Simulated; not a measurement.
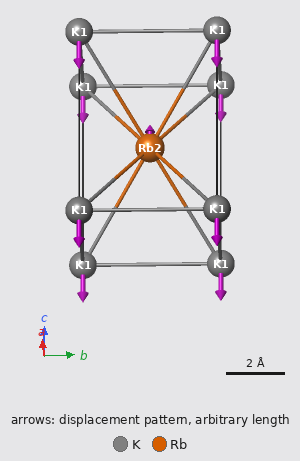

Phonons of crystalline KRb (a generated structure), space group P4/mmm (No. 123), at the zone centre. The optical levels lie at 45 (×2), 66 cm⁻¹. One mode is drawn. The purple arrows give the relative displacements of the atoms. The picture is a ball-and-stick view of the cell of the calculation, seen from a free direction.

Level of theory: DFT PBEsol, scalar-relativistic, plane waves, PAW. Settings: plane-wave cutoff 420 eV; k-point mesh 10 × 10 × 6; occupations fermi dirac; smearing width 0.15 eV; no spin polarisation.

The frequencies depend somewhat on the k-mesh and the smearing.

> Which of these frequencies is the drawn mode's?

The level at 66 cm⁻¹. This is the A₂u mode, the highest optical level, infrared-active by symmetry. The K sublattice moves against the Rb sublattice, along c; the kinetic energy is shared as K 69 %, Rb 31 %. The crystal is a metal, so free carriers screen the infrared response.

The PBEsol phonon run behind this took 96 s of wall time on one thread (processor not recorded). The program was a development build.
